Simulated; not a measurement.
# Molecular dynamics, with input and output: CH₇BFN (part 1 of 4)

- system: CH₇BFN
- method: RKS PBE0/6-31G*

It belongs to a series of runs on one base structure; here: dynamics from the highest image of the converged band. Figures and captions count atoms from 1; the log counts them from 0 in places.

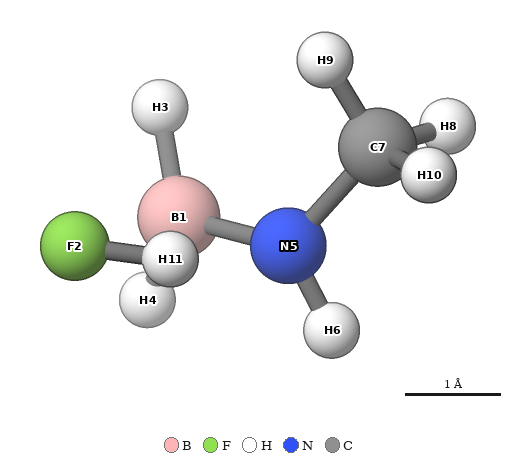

**Figure 1.** The starting structure (ball-and-stick view, seen at a tilt; atoms are numbered from 1 in the order of the input). Bond lengths as drawn: B–H 1.20 Å, B–N 1.49 Å, C–H 1.09 to 1.10 Å, C–N 1.46 Å, F–H 1.04 Å and H–N 1.01 Å.

### Input file
```yaml
crystal:
  periodic: [false, false, false]
  atoms:
    - { symbol: B, position_ang: [0.065546, -0.502826, 0.002918] }
    - { symbol: F, position_ang: [-0.737016, 0.575175, 1.264376] }
    - { symbol: H, position_ang: [1.149993, -0.010587, -0.114165] }
    - { symbol: H, position_ang: [-0.733086, -0.488237, -0.887515] }
    - { symbol: "N", position_ang: [-0.05572, -1.618593, 0.989028] }
    - { symbol: H, position_ang: [-0.757703, -2.315547, 0.767756] }
    - { symbol: C, position_ang: [1.117329, -2.197266, 1.632811] }
    - { symbol: H, position_ang: [1.642186, -2.90308, 0.977341] }
    - { symbol: H, position_ang: [1.812325, -1.394372, 1.889591] }
    - { symbol: H, position_ang: [0.839785, -2.720751, 2.553956] }
    - { symbol: H, position_ang: [-0.639537, -0.407014, 1.605204] }
basis:
  gaussian: { orbitals: "6-31G*" }
hamiltonian:
  xc: pbe0
md:
  timestep: 0.5
  n_steps: 200
  ensemble: nve
  temperature: 300.0
  initial_velocities: maxwell_boltzmann
  seed: 9322
```

Command:
```bash
dft run input.yaml --threads 1 --pin off --max-ram 2048MiB --backend cpu --events-out ev --progress --plain --runs-dir out
```

### What the program printed
```
Engine: dft, aarch64-unknown-linux-gnu
Functional definition: PBE0
  parameter a = 0.25
  parameter kappa = 0.804
  parameter beta = 0.06672455060314922
  exchange = (1 - a)*pbe_x(kappa = kappa, mu = beta*pi^2/3) + a*exact_x
  correlation = pbe_c(beta = beta)
866 factors; integrals over basis functions are off by at most 3.6e-4 eV
mean field evaluation 1: about -6023.6655 eV, gradient 4.4e1 eV
mean field evaluation 2: about -6022.4046 eV, gradient 5.0e1 eV
mean field evaluation 4: about -6027.4803 eV, gradient 2.1e0 eV
mean field evaluation 8: about -6027.5028 eV, gradient 2.2e-2 eV
mean field -6027.50277438 eV, -221.5066413703 hartree, gradient 4.6e-5 eV, S^2 0.000000; 0 other end points of the search recorded, 0 dependent functions left out
the calculation of the forces begins
reference -6027.50279149 eV, -221.5066419991 hartree; 17, 17 occupied and 57, 57 virtual orbitals, 866 factors
md step     0: t =     0.00 fs  T =   300.0 K  F+E_penalty+E_count = -6027.50277438 eV  E_kin = 0.349002 eV  conserved = -6027.15377238 eV  (23 SCF iters)
these checks for a lower state are left out or cut short: starts, cluster_reference, orbital_swaps, neighbouring_geometries, increment
866 factors; integrals over basis functions are off by at most 3.7e-4 eV
mean field evaluation 16: about -6027.4798 eV, gradient 3.0e-3 eV
mean field -6027.49478722 eV, -221.5063478476 hartree, gradient 5.3e-5 eV, S^2 0.000000; 0 other end points of the search recorded, 0 dependent functions left out
the calculation of the forces begins
reference -6027.49480433 eV, -221.5063484764 hartree; 17, 17 occupied and 57, 57 virtual orbitals, 866 factors
md step     1: t =     0.50 fs  T =   293.2 K  F+E_penalty+E_count = -6027.49478722 eV  E_kin = 0.341147 eV  conserved = -6027.15364061 eV  (25 SCF iters)
[... from here on the SCF iterations and repeated set-up lines of each step are left out, up to the last step ...]
md step     2: t =     1.00 fs  T =   275.4 K  F+E_penalty+E_count = -6027.47369735 eV  E_kin = 0.320393 eV  conserved = -6027.15330409 eV  (25 SCF iters)
md step     3: t =     1.50 fs  T =   250.9 K  F+E_penalty+E_count = -6027.44472673 eV  E_kin = 0.291841 eV  conserved = -6027.15288613 eV  (25 SCF iters)
md step     4: t =     2.00 fs  T =   225.1 K  F+E_penalty+E_count = -6027.41437104 eV  E_kin = 0.261831 eV  conserved = -6027.15254010 eV  (25 SCF iters)
md step     5: t =     2.50 fs  T =   202.6 K  F+E_penalty+E_count = -6027.38804232 eV  E_kin = 0.235666 eV  conserved = -6027.15237595 eV  (24 SCF iters)
md step     6: t =     3.00 fs  T =   185.6 K  F+E_penalty+E_count = -6027.36837329 eV  E_kin = 0.215965 eV  conserved = -6027.15240788 eV  (24 SCF iters)
md step     7: t =     3.50 fs  T =   174.0 K  F+E_penalty+E_count = -6027.35495851 eV  E_kin = 0.202395 eV  conserved = -6027.15256398 eV  (25 SCF iters)
md step     8: t =     4.00 fs  T =   165.6 K  F+E_penalty+E_count = -6027.34541250 eV  E_kin = 0.192670 eV  conserved = -6027.15274280 eV  (25 SCF iters)
md step     9: t =     4.50 fs  T =   158.2 K  F+E_penalty+E_count = -6027.33692053 eV  E_kin = 0.184052 eV  conserved = -6027.15286816 eV  (25 SCF iters)
md step    10: t =     5.00 fs  T =   150.0 K  F+E_penalty+E_count = -6027.32746194 eV  E_kin = 0.174556 eV  conserved = -6027.15290628 eV  (25 SCF iters)
md step    11: t =     5.50 fs  T =   140.6 K  F+E_penalty+E_count = -6027.31639428 eV  E_kin = 0.163539 eV  conserved = -6027.15285515 eV  (25 SCF iters)
md step    12: t =     6.00 fs  T =   130.5 K  F+E_penalty+E_count = -6027.30451697 eV  E_kin = 0.151787 eV  conserved = -6027.15273040 eV  (25 SCF iters)
md step    13: t =     6.50 fs  T =   121.4 K  F+E_penalty+E_count = -6027.29382006 eV  E_kin = 0.141259 eV  conserved = -6027.15256101 eV  (25 SCF iters)
md step    14: t =     7.00 fs  T =   115.7 K  F+E_penalty+E_count = -6027.28699222 eV  E_kin = 0.134599 eV  conserved = -6027.15239324 eV  (25 SCF iters)
md step    15: t =     7.50 fs  T =   115.5 K  F+E_penalty+E_count = -6027.28666187 eV  E_kin = 0.134374 eV  conserved = -6027.15228796 eV  (25 SCF iters)
md step    16: t =     8.00 fs  T =   122.2 K  F+E_penalty+E_count = -6027.29444352 eV  E_kin = 0.142143 eV  conserved = -6027.15230049 eV  (25 SCF iters)
md step    17: t =     8.50 fs  T =   135.5 K  F+E_penalty+E_count = -6027.31010845 eV  E_kin = 0.157661 eV  conserved = -6027.15244748 eV  (25 SCF iters)
md step    18: t =     9.00 fs  T =   153.6 K  F+E_penalty+E_count = -6027.33136506 eV  E_kin = 0.178680 eV  conserved = -6027.15268465 eV  (25 SCF iters)
md step    19: t =     9.50 fs  T =   173.3 K  F+E_penalty+E_count = -6027.35455810 eV  E_kin = 0.201639 eV  conserved = -6027.15291939 eV  (25 SCF iters)
md step    20: t =    10.00 fs  T =   191.7 K  F+E_penalty+E_count = -6027.37607051 eV  E_kin = 0.223009 eV  conserved = -6027.15306131 eV  (25 SCF iters)
md step    21: t =    10.50 fs  T =   206.8 K  F+E_penalty+E_count = -6027.39367335 eV  E_kin = 0.240595 eV  conserved = -6027.15307866 eV  (25 SCF iters)
md step    22: t =    11.00 fs  T =   218.3 K  F+E_penalty+E_count = -6027.40700535 eV  E_kin = 0.253992 eV  conserved = -6027.15301384 eV  (25 SCF iters)
md step    23: t =    11.50 fs  T =   226.9 K  F+E_penalty+E_count = -6027.41695614 eV  E_kin = 0.264012 eV  conserved = -6027.15294432 eV  (25 SCF iters)
md step    24: t =    12.00 fs  T =   233.5 K  F+E_penalty+E_count = -6027.42454027 eV  E_kin = 0.271622 eV  conserved = -6027.15291778 eV  (25 SCF iters)
md step    25: t =    12.50 fs  T =   238.3 K  F+E_penalty+E_count = -6027.43018766 eV  E_kin = 0.277265 eV  conserved = -6027.15292284 eV  (25 SCF iters)
md step    26: t =    13.00 fs  T =   241.5 K  F+E_penalty+E_count = -6027.43389003 eV  E_kin = 0.280977 eV  conserved = -6027.15291289 eV  (26 SCF iters)
md step    27: t =    13.50 fs  T =   243.3 K  F+E_penalty+E_count = -6027.43586602 eV  E_kin = 0.283012 eV  conserved = -6027.15285422 eV  (24 SCF iters)
md step    28: t =    14.00 fs  T =   244.4 K  F+E_penalty+E_count = -6027.43706142 eV  E_kin = 0.284310 eV  conserved = -6027.15275139 eV  (25 SCF iters)
md step    29: t =    14.50 fs  T =   246.2 K  F+E_penalty+E_count = -6027.43909154 eV  E_kin = 0.286451 eV  conserved = -6027.15264032 eV  (25 SCF iters)
md step    30: t =    15.00 fs  T =   250.3 K  F+E_penalty+E_count = -6027.44371590 eV  E_kin = 0.291153 eV  conserved = -6027.15256268 eV  (25 SCF iters)
md step    31: t =    15.50 fs  T =   257.6 K  F+E_penalty+E_count = -6027.45221395 eV  E_kin = 0.299670 eV  conserved = -6027.15254413 eV  (24 SCF iters)
md step    32: t =    16.00 fs  T =   268.6 K  F+E_penalty+E_count = -6027.46500115 eV  E_kin = 0.312416 eV  conserved = -6027.15258469 eV  (25 SCF iters)
md step    33: t =    16.50 fs  T =   282.8 K  F+E_penalty+E_count = -6027.48163581 eV  E_kin = 0.328972 eV  conserved = -6027.15266379 eV  (25 SCF iters)
md step    34: t =    17.00 fs  T =   299.5 K  F+E_penalty+E_count = -6027.50114574 eV  E_kin = 0.348390 eV  conserved = -6027.15275619 eV  (25 SCF iters)
md step    35: t =    17.50 fs  T =   317.7 K  F+E_penalty+E_count = -6027.52244336 eV  E_kin = 0.369595 eV  conserved = -6027.15284867 eV  (26 SCF iters)
md step    36: t =    18.00 fs  T =   336.6 K  F+E_penalty+E_count = -6027.54457580 eV  E_kin = 0.391629 eV  conserved = -6027.15294680 eV  (26 SCF iters)
md step    37: t =    18.50 fs  T =   355.6 K  F+E_penalty+E_count = -6027.56671076 eV  E_kin = 0.413650 eV  conserved = -6027.15306048 eV  (25 SCF iters)
md step    38: t =    19.00 fs  T =   373.8 K  F+E_penalty+E_count = -6027.58805843 eV  E_kin = 0.434887 eV  conserved = -6027.15317175 eV  (25 SCF iters)
md step    39: t =    19.50 fs  T =   391.1 K  F+E_penalty+E_count = -6027.60816397 eV  E_kin = 0.454954 eV  conserved = -6027.15321029 eV  (24 SCF iters)
md step    40: t =    20.00 fs  T =   408.1 K  F+E_penalty+E_count = -6027.62786401 eV  E_kin = 0.474786 eV  conserved = -6027.15307840 eV  (24 SCF iters)
md step    41: t =    20.50 fs  T =   427.9 K  F+E_penalty+E_count = -6027.65048518 eV  E_kin = 0.497737 eV  conserved = -6027.15274844 eV  (24 SCF iters)
md step    42: t =    21.00 fs  T =   455.2 K  F+E_penalty+E_count = -6027.68188305 eV  E_kin = 0.529501 eV  conserved = -6027.15238209 eV  (25 SCF iters)
md step    43: t =    21.50 fs  T =   494.7 K  F+E_penalty+E_count = -6027.72780574 eV  E_kin = 0.575499 eV  conserved = -6027.15230714 eV  (25 SCF iters)
md step    44: t =    22.00 fs  T =   547.1 K  F+E_penalty+E_count = -6027.78917648 eV  E_kin = 0.636423 eV  conserved = -6027.15275305 eV  (24 SCF iters)
md step    45: t =    22.50 fs  T =   606.4 K  F+E_penalty+E_count = -6027.85906122 eV  E_kin = 0.705486 eV  conserved = -6027.15357504 eV  (25 SCF iters)
md step    46: t =    23.00 fs  T =   662.4 K  F+E_penalty+E_count = -6027.92497934 eV  E_kin = 0.770651 eV  conserved = -6027.15432858 eV  (25 SCF iters)
md step    47: t =    23.50 fs  T =   705.5 K  F+E_penalty+E_count = -6027.97542260 eV  E_kin = 0.820790 eV  conserved = -6027.15463220 eV  (24 SCF iters)
md step    48: t =    24.00 fs  T =   731.6 K  F+E_penalty+E_count = -6028.00553244 eV  E_kin = 0.851121 eV  conserved = -6027.15441174 eV  (24 SCF iters)
md step    49: t =    24.50 fs  T =   743.2 K  F+E_penalty+E_count = -6028.01839846 eV  E_kin = 0.864550 eV  conserved = -6027.15384863 eV  (24 SCF iters)
md step    50: t =    25.00 fs  T =   747.3 K  F+E_penalty+E_count = -6028.02251074 eV  E_kin = 0.869311 eV  conserved = -6027.15319947 eV  (24 SCF iters)
md step    51: t =    25.50 fs  T =   752.4 K  F+E_penalty+E_count = -6028.02790644 eV  E_kin = 0.875239 eV  conserved = -6027.15266724 eV  (25 SCF iters)
md step    52: t =    26.00 fs  T =   765.6 K  F+E_penalty+E_count = -6028.04298525 eV  E_kin = 0.890622 eV  conserved = -6027.15236315 eV  (24 SCF iters)
md step    53: t =    26.50 fs  T =   791.1 K  F+E_penalty+E_count = -6028.07267707 eV  E_kin = 0.920355 eV  conserved = -6027.15232200 eV  (24 SCF iters)
md step    54: t =    27.00 fs  T =   829.7 K  F+E_penalty+E_count = -6028.11781120 eV  E_kin = 0.965280 eV  conserved = -6027.15253162 eV  (24 SCF iters)
md step    55: t =    27.50 fs  T =   878.8 K  F+E_penalty+E_count = -6028.17526963 eV  E_kin = 1.022309 eV  conserved = -6027.15296045 eV  (24 SCF iters)
md step    56: t =    28.00 fs  T =   932.6 K  F+E_penalty+E_count = -6028.23854632 eV  E_kin = 1.084985 eV  conserved = -6027.15356171 eV  (24 SCF iters)
md step    57: t =    28.50 fs  T =   983.7 K  F+E_penalty+E_count = -6028.29861509 eV  E_kin = 1.144362 eV  conserved = -6027.15425352 eV  (24 SCF iters)
md step    58: t =    29.00 fs  T =  1023.4 K  F+E_penalty+E_count = -6028.34544303 eV  E_kin = 1.190585 eV  conserved = -6027.15485812 eV  (24 SCF iters)
md step    59: t =    29.50 fs  T =  1045.2 K  F+E_penalty+E_count = -6028.37094307 eV  E_kin = 1.215877 eV  conserved = -6027.15506605 eV  (24 SCF iters)
md step    60: t =    30.00 fs  T =  1047.9 K  F+E_penalty+E_count = -6028.37363018 eV  E_kin = 1.219056 eV  conserved = -6027.15457424 eV  (24 SCF iters)
md step    61: t =    30.50 fs  T =  1039.3 K  F+E_penalty+E_count = -6028.36259084 eV  E_kin = 1.209100 eV  conserved = -6027.15349129 eV  (24 SCF iters)
md step    62: t =    31.00 fs  T =  1033.5 K  F+E_penalty+E_count = -6028.35499421 eV  E_kin = 1.202366 eV  conserved = -6027.15262831 eV  (24 SCF iters)
md step    63: t =    31.50 fs  T =  1040.9 K  F+E_penalty+E_count = -6028.36390718 eV  E_kin = 1.210972 eV  conserved = -6027.15293523 eV  (24 SCF iters)
md step    64: t =    32.00 fs  T =  1057.8 K  F+E_penalty+E_count = -6028.38498726 eV  E_kin = 1.230594 eV  conserved = -6027.15439372 eV  (24 SCF iters)
md step    65: t =    32.50 fs  T =  1066.8 K  F+E_penalty+E_count = -6028.39700381 eV  E_kin = 1.241080 eV  conserved = -6027.15592391 eV  (24 SCF iters)
md step    66: t =    33.00 fs  T =  1049.3 K  F+E_penalty+E_count = -6028.37722995 eV  E_kin = 1.220718 eV  conserved = -6027.15651158 eV  (24 SCF iters)
md step    67: t =    33.50 fs  T =   997.5 K  F+E_penalty+E_count = -6028.31643140 eV  E_kin = 1.160450 eV  conserved = -6027.15598116 eV  (24 SCF iters)
md step    68: t =    34.00 fs  T =   917.6 K  F+E_penalty+E_count = -6028.22219440 eV  E_kin = 1.067424 eV  conserved = -6027.15477052 eV  (24 SCF iters)
md step    69: t =    34.50 fs  T =   824.8 K  F+E_penalty+E_count = -6028.11291602 eV  E_kin = 0.959503 eV  conserved = -6027.15341277 eV  (24 SCF iters)
md step    70: t =    35.00 fs  T =   737.1 K  F+E_penalty+E_count = -6028.00976141 eV  E_kin = 0.857489 eV  conserved = -6027.15227217 eV  (24 SCF iters)
md step    71: t =    35.50 fs  T =   669.9 K  F+E_penalty+E_count = -6027.93080507 eV  E_kin = 0.779276 eV  conserved = -6027.15152929 eV  (24 SCF iters)
md step    72: t =    36.00 fs  T =   633.2 K  F+E_penalty+E_count = -6027.88793043 eV  E_kin = 0.736683 eV  conserved = -6027.15124727 eV  (24 SCF iters)
md step    73: t =    36.50 fs  T =   631.1 K  F+E_penalty+E_count = -6027.88565459 eV  E_kin = 0.734229 eV  conserved = -6027.15142528 eV  (24 SCF iters)
md step    74: t =    37.00 fs  T =   661.1 K  F+E_penalty+E_count = -6027.92108638 eV  E_kin = 0.769064 eV  conserved = -6027.15202284 eV  (24 SCF iters)
md step    75: t =    37.50 fs  T =   714.9 K  F+E_penalty+E_count = -6027.98463096 eV  E_kin = 0.831671 eV  conserved = -6027.15296045 eV  (24 SCF iters)
md step    76: t =    38.00 fs  T =   779.9 K  F+E_penalty+E_count = -6028.06142161 eV  E_kin = 0.907325 eV  conserved = -6027.15409658 eV  (24 SCF iters)
md step    77: t =    38.50 fs  T =   841.2 K  F+E_penalty+E_count = -6028.13382154 eV  E_kin = 0.978644 eV  conserved = -6027.15517715 eV  (24 SCF iters)
md step    78: t =    39.00 fs  T =   885.3 K  F+E_penalty+E_count = -6028.18569760 eV  E_kin = 1.029909 eV  conserved = -6027.15578865 eV  (24 SCF iters)
md step    79: t =    39.50 fs  T =   905.5 K  F+E_penalty+E_count = -6028.20889731 eV  E_kin = 1.053441 eV  conserved = -6027.15545624 eV  (24 SCF iters)
md step    80: t =    40.00 fs  T =   907.7 K  F+E_penalty+E_count = -6028.21000171 eV  E_kin = 1.055934 eV  conserved = -6027.15406795 eV  (23 SCF iters)
md step    81: t =    40.50 fs  T =   909.9 K  F+E_penalty+E_count = -6028.21091841 eV  E_kin = 1.058504 eV  conserved = -6027.15241397 eV  (24 SCF iters)
md step    82: t =    41.00 fs  T =   932.2 K  F+E_penalty+E_count = -6028.23636827 eV  E_kin = 1.084466 eV  conserved = -6027.15190234 eV  (24 SCF iters)
md step    83: t =    41.50 fs  T =   980.3 K  F+E_penalty+E_count = -6028.29350828 eV  E_kin = 1.140372 eV  conserved = -6027.15313579 eV  (24 SCF iters)
md step    84: t =    42.00 fs  T =  1038.7 K  F+E_penalty+E_count = -6028.36351522 eV  E_kin = 1.208385 eV  conserved = -6027.15513010 eV  (24 SCF iters)
md step    85: t =    42.50 fs  T =  1082.3 K  F+E_penalty+E_count = -6028.41553059 eV  E_kin = 1.259101 eV  conserved = -6027.15642933 eV  (24 SCF iters)
md step    86: t =    43.00 fs  T =  1093.0 K  F+E_penalty+E_count = -6028.42799361 eV  E_kin = 1.271541 eV  conserved = -6027.15645260 eV  (24 SCF iters)
md step    87: t =    43.50 fs  T =  1068.2 K  F+E_penalty+E_count = -6028.39827467 eV  E_kin = 1.242730 eV  conserved = -6027.15554435 eV  (24 SCF iters)
md step    88: t =    44.00 fs  T =  1018.0 K  F+E_penalty+E_count = -6028.33858397 eV  E_kin = 1.184263 eV  conserved = -6027.15432050 eV  (24 SCF iters)
md step    89: t =    44.50 fs  T =   957.4 K  F+E_penalty+E_count = -6028.26695517 eV  E_kin = 1.113725 eV  conserved = -6027.15323031 eV  (25 SCF iters)
md step    90: t =    45.00 fs  T =   900.5 K  F+E_penalty+E_count = -6028.20008636 eV  E_kin = 1.047602 eV  conserved = -6027.15248472 eV  (25 SCF iters)
md step    91: t =    45.50 fs  T =   857.4 K  F+E_penalty+E_count = -6028.14963971 eV  E_kin = 0.997498 eV  conserved = -6027.15214208 eV  (24 SCF iters)
md step    92: t =    46.00 fs  T =   832.8 K  F+E_penalty+E_count = -6028.12098301 eV  E_kin = 0.968783 eV  conserved = -6027.15219985 eV  (24 SCF iters)
md step    93: t =    46.50 fs  T =   825.6 K  F+E_penalty+E_count = -6028.11306954 eV  E_kin = 0.960430 eV  conserved = -6027.15263952 eV  (24 SCF iters)
md step    94: t =    47.00 fs  T =   829.8 K  F+E_penalty+E_count = -6028.11877567 eV  E_kin = 0.965356 eV  conserved = -6027.15341970 eV  (24 SCF iters)
md step    95: t =    47.50 fs  T =   835.0 K  F+E_penalty+E_count = -6028.12578694 eV  E_kin = 0.971366 eV  conserved = -6027.15442064 eV  (24 SCF iters)
md step    96: t =    48.00 fs  T =   828.2 K  F+E_penalty+E_count = -6028.11883935 eV  E_kin = 0.963484 eV  conserved = -6027.15535556 eV  (24 SCF iters)
md step    97: t =    48.50 fs  T =   798.4 K  F+E_penalty+E_count = -6028.08452190 eV  E_kin = 0.928799 eV  conserved = -6027.15572332 eV  (25 SCF iters)
md step    98: t =    49.00 fs  T =   742.7 K  F+E_penalty+E_count = -6028.01897383 eV  E_kin = 0.863980 eV  conserved = -6027.15499363 eV  (25 SCF iters)
md step    99: t =    49.50 fs  T =   672.2 K  F+E_penalty+E_count = -6027.93521452 eV  E_kin = 0.782043 eV  conserved = -6027.15317173 eV  (25 SCF iters)
md step   100: t =    50.00 fs  T =   610.8 K  F+E_penalty+E_count = -6027.86184868 eV  E_kin = 0.710539 eV  conserved = -6027.15130952 eV  (24 SCF iters)
md step   101: t =    50.50 fs  T =   581.1 K  F+E_penalty+E_count = -6027.82692803 eV  E_kin = 0.676031 eV  conserved = -6027.15089704 eV  (24 SCF iters)
md step   102: t =    51.00 fs  T =   588.2 K  F+E_penalty+E_count = -6027.83660532 eV  E_kin = 0.684324 eV  conserved = -6027.15228096 eV  (26 SCF iters)
md step   103: t =    51.50 fs  T =   615.5 K  F+E_penalty+E_count = -6027.87025895 eV  E_kin = 0.716009 eV  conserved = -6027.15425014 eV  (24 SCF iters)
md step   104: t =    52.00 fs  T =   638.0 K  F+E_penalty+E_count = -6027.89760454 eV  E_kin = 0.742173 eV  conserved = -6027.15543145 eV  (25 SCF iters)
md step   105: t =    52.50 fs  T =   639.2 K  F+E_penalty+E_count = -6027.89904206 eV  E_kin = 0.743622 eV  conserved = -6027.15542023 eV  (25 SCF iters)
md step   106: t =    53.00 fs  T =   617.4 K  F+E_penalty+E_count = -6027.87280618 eV  E_kin = 0.718205 eV  conserved = -6027.15460113 eV  (25 SCF iters)
```

Timing: the PBE0/6-31G* dynamics run behind this (11 atoms in its input) took 7.3 min of wall time on one thread of Arm Neoverse V2, with a peak memory of 0.16 GiB. The host was shared with other jobs. The program was a development build.
